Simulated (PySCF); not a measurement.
# One shape, several levels: C2H2ClO− (SMILES [O-]/C=C/Cl)

We compute a comparison of 6 runs (HF/STO-3G, HF/3-21G, B3LYP/6-31G*, PBE0/def2-SVPD, BLYP/aug-cc-pVDZ, CCSD/6-31+G*) of C2H2ClO−. Input form: a Python script.

The results are computed with PySCF 2.14.0.

### Step 1. Starting point

The species is C2H2ClO− (6 atoms), meant as a singlet with charge -1. SMILES: `[O-]/C=C/Cl`. The shape is that of a GFN2-xTB optimisation.

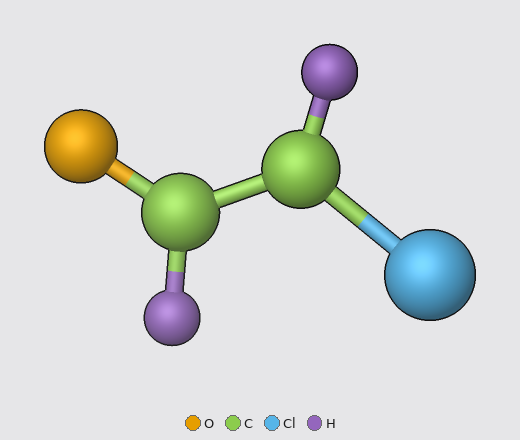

The structure, seen from a chosen angle (oxygen amber, carbon green, chlorine blue, hydrogen purple).

### Step 2. Energy and forces at HF/STO-3G (run 1)

Contents of job.py:

```python
import pyscf.grad
from pyscf import gto

system = gto.M(
    atom='''
O      3.441456    -0.134870     0.647458
C      1.311224    -0.269418    -0.393989
C     -0.941669     0.322085     0.663445
Cl    -3.758911     0.023376    -1.069150
H      1.202943    -0.941367    -2.402088
H     -1.255043     1.000175     2.554324
''',
    max_memory=1860,
    spin=0,
    basis='sto-3g',
    charge=-1,
    verbose=3,
    unit='bohr',
)

myscf = system.RHF()
myscf.conv_tol = 1e-10
myscf.kernel()
if not myscf.converged:
    myscf = myscf.newton().run(myscf.mo_coeff, myscf.mo_occ)

energy = myscf.e_tot
print('E = %.10f Eh' % energy)
grad = myscf.Gradients().kernel()
myscf.analyze()
```

Run with:

```sh
OMP_NUM_THREADS=1 python job.py
```

The log of the run:

```text
converged SCF energy = -604.186070261274
E = -604.1860702613 Eh
--------------- RHF gradients ---------------
         x                y                z
0 O    -0.0142622307     0.0010109285    -0.0012860053
1 C    -0.0296015876     0.0068737740     0.0112250608
2 C    -0.0004426121    -0.0114790928    -0.0338502518
3 Cl     0.0418673503     0.0037720246     0.0238247770
4 H     0.0045306910    -0.0020211723    -0.0046209996
5 H    -0.0020916109     0.0018435380     0.0047074188
----------------------------------------------
**** MO energy ****
MO #1   energy= -103.413384406424  occ= 2
MO #2   energy= -19.8325524696664  occ= 2
MO #3   energy= -10.8200767263797  occ= 2
MO #4   energy= -10.7020722419685  occ= 2
MO #5   energy= -10.1060594478179  occ= 2
MO #6   energy= -7.54979827943907  occ= 2
MO #7   energy= -7.54536429767674  occ= 2
MO #8   energy= -7.54517235920975  occ= 2
MO #9   energy= -0.974304442033815 occ= 2
MO #10  energy= -0.807976831886157 occ= 2
MO #11  energy= -0.621656979883918 occ= 2
MO #12  energy= -0.455317165538088 occ= 2
MO #13  energy= -0.311214388978908 occ= 2
MO #14  energy= -0.266335584063744 occ= 2
MO #15  energy= -0.221836247599463 occ= 2
MO #16  energy= -0.179714934377469 occ= 2
MO #17  energy= -0.15505010510141  occ= 2
MO #18  energy= -0.15148170644362  occ= 2
MO #19  energy= -0.011109070309097 occ= 2
MO #20  energy= 0.0722085613407062 occ= 2
MO #21  energy= 0.626337985338042  occ= 0
MO #22  energy= 0.679463382507151  occ= 0
MO #23  energy= 0.88422059626916   occ= 0
MO #24  energy= 1.01998325562875   occ= 0
MO #25  energy= 1.20628480532682   occ= 0
MO #26  energy= 1.31024801865188   occ= 0
 ** Mulliken atomic charges  **
charge of    0O =     -0.43520
charge of    1C =      0.07413
charge of    2C =     -0.27759
charge of    3Cl =     -0.29052
charge of    4H =     -0.05687
charge of    5H =     -0.01395

WARN: System has nonzero charge -1; the dipole moment is origin-dependent.
Location of origin: [0. 0. 0.]

Dipole moment(X, Y, Z, Debye): -0.30130, -0.00192, -0.10496
```

It took 2.3 s on 1 thread of Intel Xeon at 2.70GHz, shared host; peak memory 0.12 GiB.

### Step 3. Energy and gradient at HF/3-21G (run 2)

Contents of mol.xyz:

```xyz
6

O      1.821140    -0.071370     0.342620
C      0.693870    -0.142570    -0.208490
C     -0.498310     0.170440     0.351080
Cl    -1.989130     0.012370    -0.565770
H      0.636570    -0.498150    -1.271130
H     -0.664140     0.529270     1.351690
```

Contents of input.py:

```python
from pyscf import gto

mol = gto.M(
    atom='mol.xyz',
    basis='3-21g',
    verbose=3,
    charge=-1,
    max_memory=1860,
)

mf = mol.RHF()
mf.conv_tol = 1e-10
mf.kernel()
if not mf.converged:
    mf = mf.newton().run(mf.mo_coeff, mf.mo_occ)

e_tot = mf.e_tot
print('E = %.10f Eh' % e_tot)
grad = mf.nuc_grad_method().kernel()
mf.analyze()
```

Run with:

```sh
OMP_NUM_THREADS=1 python input.py
```

The log of the run:

```text
converged SCF energy = -608.158063318114
E = -608.1580633181 Eh
--------------- RHF gradients ---------------
         x                y                z
0 O    -0.0117807690     0.0013477252     0.0004799953
1 C    -0.0042456322     0.0023332332     0.0054382221
2 C    -0.0301421606    -0.0080602836    -0.0326381957
3 Cl     0.0467325952     0.0052786695     0.0297009493
4 H     0.0038691693    -0.0042855656    -0.0114523795
5 H    -0.0044332029     0.0033862213     0.0084714084
----------------------------------------------
**** MO energy ****
MO #1   energy= -103.897866391257  occ= 2
MO #2   energy= -20.1483337812851  occ= 2
MO #3   energy= -11.0279725999092  occ= 2
MO #4   energy= -10.9656204809     occ= 2
MO #5   energy= -10.2938760537598  occ= 2
MO #6   energy= -7.75820766771122  occ= 2
MO #7   energy= -7.75421905780971  occ= 2
MO #8   energy= -7.75381176525812  occ= 2
MO #9   energy= -1.0996051644807   occ= 2
MO #10  energy= -0.935317963203347 occ= 2
MO #11  energy= -0.73882284458479  occ= 2
MO #12  energy= -0.546316107367323 occ= 2
MO #13  energy= -0.417027804095206 occ= 2
MO #14  energy= -0.382786623197717 occ= 2
MO #15  energy= -0.323869164924334 occ= 2
MO #16  energy= -0.305623189725552 occ= 2
MO #17  energy= -0.265504171457342 occ= 2
MO #18  energy= -0.257261104773489 occ= 2
MO #19  energy= -0.157319699524068 occ= 2
MO #20  energy= -0.0706566086344043 occ= 2
MO #21  energy= 0.435661456614549  occ= 0
MO #22  energy= 0.44755825077396   occ= 0
MO #23  energy= 0.496340554315346  occ= 0
MO #24  energy= 0.562164631119658  occ= 0
MO #25  energy= 0.732457346513835  occ= 0
MO #26  energy= 0.825088449923203  occ= 0
MO #27  energy= 0.919432554512016  occ= 0
MO #28  energy= 0.996161076490971  occ= 0
MO #29  energy= 0.999304288308453  occ= 0
MO #30  energy= 1.01373814313584   occ= 0
MO #31  energy= 1.19806924344325   occ= 0
MO #32  energy= 1.2221715791581    occ= 0
MO #33  energy= 1.27871023591639   occ= 0
MO #34  energy= 1.2812461060236    occ= 0
MO #35  energy= 1.35792332256434   occ= 0
MO #36  energy= 1.45958066762649   occ= 0
MO #37  energy= 1.55694057025806   occ= 0
MO #38  energy= 1.74041596354791   occ= 0
MO #39  energy= 1.80690518169635   occ= 0
MO #40  energy= 2.15847846683492   occ= 0
MO #41  energy= 2.16922754637922   occ= 0
MO #42  energy= 2.22867820220092   occ= 0
MO #43  energy= 2.29963390644851   occ= 0
MO #44  energy= 3.77411057112973   occ= 0
 ** Mulliken atomic charges  **
charge of    0O =     -0.66580
charge of    1C =      0.22472
charge of    2C =     -0.40101
charge of    3Cl =     -0.24222
charge of    4H =      0.00244
charge of    5H =      0.08188

WARN: System has nonzero charge -1; the dipole moment is origin-dependent.
Location of origin: [0. 0. 0.]

Dipole moment(X, Y, Z, Debye): -1.14401,  0.02000, -0.29872
```

Run time: 2.2 s. Hardware: 1 thread of Intel Xeon at 2.70GHz, shared host; peak memory 0.12 GiB.

Run 3 isn't shown in full; the table further down has it.

### Step 4. Energy and gradient at PBE0/def2-SVPD (run 4)

Contents of job.py:

```python
import pyscf.grad
from pyscf import gto, dft

mol = gto.Mole()
mol.atom = '''
O      1.821140    -0.071370     0.342620
C      0.693870    -0.142570    -0.208490
C     -0.498310     0.170440     0.351080
Cl    -1.989130     0.012370    -0.565770
H      0.636570    -0.498150    -1.271130
H     -0.664140     0.529270     1.351690
'''
mol.verbose = 4
mol.max_memory = 1860
mol.basis = 'def2-svpd'
mol.charge = -1
mol.build()

mf = dft.RKS(mol, xc='pbe0')
mf.conv_tol = 1e-10
mf.grids.level = 5
mf.kernel()
if not mf.converged:
    mf = mf.newton().run(mf.mo_coeff, mf.mo_occ)

e_final = mf.e_tot
print('E = %.10f Eh' % e_final)
grad = mf.Gradients().kernel()
mf.analyze()
```

Run with:

```sh
OMP_NUM_THREADS=1 python job.py
```

The log of the run:

```text
PySCF version 2.14.0

[... 94 lines left out ...]
Nuclear Repulsion Energy =             133.728445405878404
[... 11 lines left out ...]
MO #6   energy= -7.09966048937719  occ= 2
[... 9 lines left out ...]
MO #16  energy= -0.199107424412594 occ= 2
[... 9 lines left out ...]
MO #26  energy= 0.241805522793086  occ= 0
[... 9 lines left out ...]
MO #36  energy= 0.406142928648551  occ= 0
[... 9 lines left out ...]
MO #46  energy= 0.574439708020644  occ= 0
[... 9 lines left out ...]
MO #56  energy= 0.73694342338125   occ= 0
[... 9 lines left out ...]
MO #66  energy= 1.07690266330618   occ= 0
[... 9 lines left out ...]
MO #76  energy= 1.35887103634407   occ= 0
[... 9 lines left out ...]
MO #86  energy= 1.88687698734752   occ= 0
[... 9 lines left out ...]
MO #96  energy= 2.54407591850981   occ= 0
[... 9 lines left out ...]
MO #106 energy= 3.95939162704048   occ= 0
[... 80 lines left out ...]
pop of  3 Cl 5py          0.00047
pop of  3 Cl 5pz          0.00023
pop of  3 Cl 3dxy         0.00985
pop of  3 Cl 3dyz         0.00279
pop of  3 Cl 3dz^2        0.00193
pop of  3 Cl 3dxz         0.00613
pop of  3 Cl 3dx2-y2      0.00403
pop of  3 Cl 4dxy         0.00298
pop of  3 Cl 4dyz         0.00063
pop of  3 Cl 4dz^2        0.00044
pop of  3 Cl 4dxz         0.00064
pop of  3 Cl 4dx2-y2      0.00028
pop of  4 H 1s            0.98080
pop of  4 H 2s            0.00749
pop of  4 H 2px           0.00197
pop of  4 H 2py           0.00051
pop of  4 H 2pz           0.00086
pop of  4 H 3px           0.00222
pop of  4 H 3py           0.00026
pop of  4 H 3pz           0.00186
pop of  5 H 1s            0.90217
pop of  5 H 2s            0.00725
pop of  5 H 2px           0.00106
pop of  5 H 2py           0.00331
pop of  5 H 2pz           0.00124
pop of  5 H 3px           0.00180
pop of  5 H 3py           0.00149
pop of  5 H 3pz           0.00059
 ** Mulliken atomic charges  **
charge of    0O =     -0.67051
charge of    1C =      0.15165
charge of    2C =     -0.35620
charge of    3Cl =     -0.21004
charge of    4H =      0.00402
charge of    5H =      0.08108

WARN: System has nonzero charge -1; the dipole moment is origin-dependent.
Location of origin: [0. 0. 0.]

Dipole moment(X, Y, Z, Debye): -1.81283,  0.10050, -0.26152
```

It took 48 s on 1 thread of Intel Xeon at 2.70GHz, shared host; peak memory 1.1 GiB.

Run 5 isn't shown in full; the table further down has it.

### Step 5. A single-point energy at CCSD/6-31+G(d) (spherical functions) (run 6)

Contents of input.py:

```python
from pyscf import gto, cc

mol = gto.Mole()
mol.atom = '''
O        1.821140      -0.071370       0.342620
C        0.693870      -0.142570      -0.208490
C       -0.498310       0.170440       0.351080
Cl      -1.989130       0.012370      -0.565770
H        0.636570      -0.498150      -1.271130
H       -0.664140       0.529270       1.351690
'''
mol.spin = 0
mol.verbose = 4
mol.basis = '6-31+g*'
mol.charge = -1
mol.max_memory = 1860
mol.build()

mf = mol.RHF()
mf.conv_tol = 1e-10
mf.kernel()
if not mf.converged:
    mf = mf.newton().run(mf.mo_coeff, mf.mo_occ)

mycc = cc.CCSD(mf, frozen=8)
mycc.kernel()
etot = mycc.e_tot
print('Final energy', etot)
mf.analyze()
```

Run with:

```sh
OMP_NUM_THREADS=1 python input.py
```

The log of the run:

```text
PySCF version 2.14.0

[... 77 lines left out ...]
Init t2, MP2 energy = -611.796726752225  E_corr(MP2) -0.573103192769664
[... 25 lines left out ...]
DFT Exchange-Correlation Energy =      -47.082658370269939
[... 9 lines left out ...]
MO #8   energy= -7.84238236947579  occ= 2
[... 7 lines left out ...]
MO #16  energy= -0.33832331023617  occ= 2
[... 7 lines left out ...]
MO #24  energy= 0.264420598094208  occ= 0
[... 7 lines left out ...]
MO #32  energy= 0.396327088542727  occ= 0
[... 7 lines left out ...]
MO #40  energy= 0.628332658766956  occ= 0
[... 7 lines left out ...]
MO #48  energy= 1.08401133806381   occ= 0
[... 7 lines left out ...]
MO #56  energy= 1.40647156843492   occ= 0
[... 7 lines left out ...]
MO #64  energy= 1.83115544215615   occ= 0
[... 7 lines left out ...]
MO #72  energy= 2.56239361360642   occ= 0
[... 7 lines left out ...]
MO #80  energy= 3.67164798203439   occ= 0
[... 54 lines left out ...]
pop of  2 C 3dxz          0.00356
pop of  2 C 3dx2-y2       0.00203
pop of  3 Cl 1s           2.00000
pop of  3 Cl 2s           1.99998
pop of  3 Cl 3s           1.85726
pop of  3 Cl 4s           0.00540
pop of  3 Cl 5s           0.00052
pop of  3 Cl 2px          1.99999
pop of  3 Cl 2py          2.00000
pop of  3 Cl 2pz          2.00000
pop of  3 Cl 3px          1.53806
pop of  3 Cl 3py          1.97528
pop of  3 Cl 3pz          1.81473
pop of  3 Cl 4px          0.00495
pop of  3 Cl 4py          0.00422
pop of  3 Cl 4pz          0.00485
pop of  3 Cl 5px          0.00056
pop of  3 Cl 5py          0.00081
pop of  3 Cl 5pz          0.00042
pop of  3 Cl 3dxy         0.00319
pop of  3 Cl 3dyz         0.00102
pop of  3 Cl 3dz^2        0.00083
pop of  3 Cl 3dxz         0.00588
pop of  3 Cl 3dx2-y2      0.00396
pop of  4 H 1s            0.97934
pop of  4 H 2s            0.00774
pop of  5 H 1s            0.90366
pop of  5 H 2s            0.00811
 ** Mulliken atomic charges  **
charge of    0O =     -0.76592
charge of    1C =      0.27560
charge of    2C =     -0.38892
charge of    3Cl =     -0.22190
charge of    4H =      0.01292
charge of    5H =      0.08823

WARN: System has nonzero charge -1; the dipole moment is origin-dependent.
Location of origin: [0. 0. 0.]

Dipole moment(X, Y, Z, Debye): -2.16837, -0.00469, -0.68073
```

It took 21 s on 1 thread of Intel Xeon at 2.70GHz, shared host; peak memory 0.34 GiB.

### Step 6. All runs side by side

| run | level | Cartesian functions | integration grid | task | energy (Eh) | HOMO energy (eV) | LUMO energy (eV) | HOMO–LUMO gap (eV) | wall time |
| --- | --- | --- | --- | --- | --- | --- | --- | --- | --- |
| 1 | HF/STO-3G | no | – | gradient | -604.186070 | 1.96 | 17.04 | 15.08 | 2.3 s |
| 2 | HF/3-21G | no | – | gradient | -608.158063 | -1.92 | 11.85 | 13.78 | 2.2 s |
| 3 | B3LYP/6-31G* (Cartesian functions) | yes | 5 | gradient | -612.822325 | 1.04 | 6.85 | 5.81 | 29 s |
| 4 | PBE0/def2-SVPD | no | 5 | gradient | -612.283302 | -0.08 | 4.76 | 4.84 | 48 s |
| 5 | BLYP/aug-cc-pVDZ | no | 5 | gradient | -612.832067 | 1.11 | 3.14 | 2.02 | 56 s |
| 6 | CCSD/6-31+G* (spherical functions) | no | – | energy | -611.821583 | -2.60 | 5.74 | 8.34 | 21 s |

### Step 7. What came out

```
                                                    quantity          value
                                         run 6: total energy  -611.82158 Eh
                  run 6: HOMO energy (Hartree–Fock orbitals)       -2.60 eV
                  run 6: LUMO energy (Hartree–Fock orbitals)        5.74 eV
run 6: HOMO–LUMO gap (to an unbound level, set by the basis)        8.34 eV
          run 6: correlation energy (8 core orbitals frozen)     -598.0 mEh
                                        run 6: T1 diagnostic          0.017
```

What this shows: Among the like runs compared (one geometry, species and surroundings), the HOMO–LUMO gap runs from 2.02 eV (BLYP/aug-cc-pVDZ) to 15.08 eV (HF/STO-3G). The two ends differ in method and basis. The empty levels of an anion lie above zero and hang on the basis. Totals of different functionals can't be ranked against each other. In runs 1, 3, 5 the HOMO lies above zero, so the outermost electron may be held by the basis alone. In run 1 the basis is minimal, so dipoles, gaps and forces are rough. All runs together took 2.6 min, the longest 56 s.
